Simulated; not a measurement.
# Electrostatic potential of Rh(321)

A slab of Rh(321) between vacuum on both sides (PBE, 14 × 10 k-points in the plane). The curve is the electrostatic potential energy of an electron, averaged over planes parallel to the surface; zero is the Fermi level.

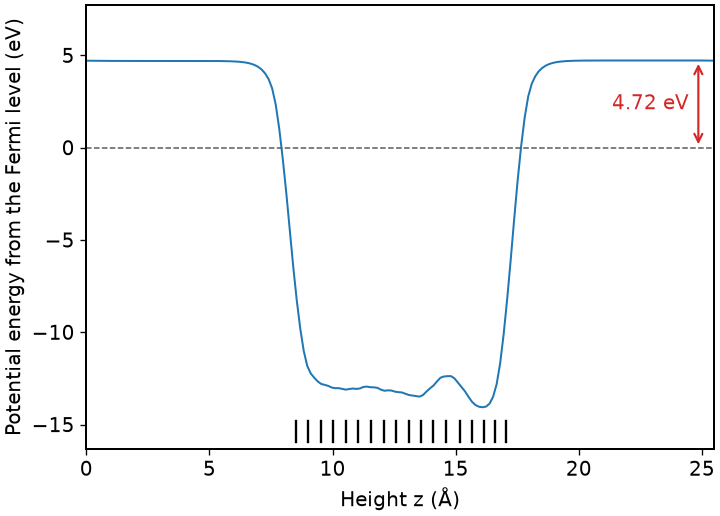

Away from the slab the potential is flat, and its height above the Fermi level is the work function: 4.72 eV on the upper face and 4.69 eV on the lower one. The ticks at the foot mark the 18 atomic layers, 8.6 Å from the first to the last. Near the lower face the layers keep the bulk's spacing, near the upper one they are relaxed. Near the atoms the curve depends on how their cores are smoothed; only its flat parts count here.

Unless a measurement is named, the values are calculated.

Run time: 8.7 min on 8 threads of Arm Neoverse V1, shared host (SCF and DOS, PBE, Rh, 18 atoms, k-mesh 14×10×1, cutoff 420 eV).
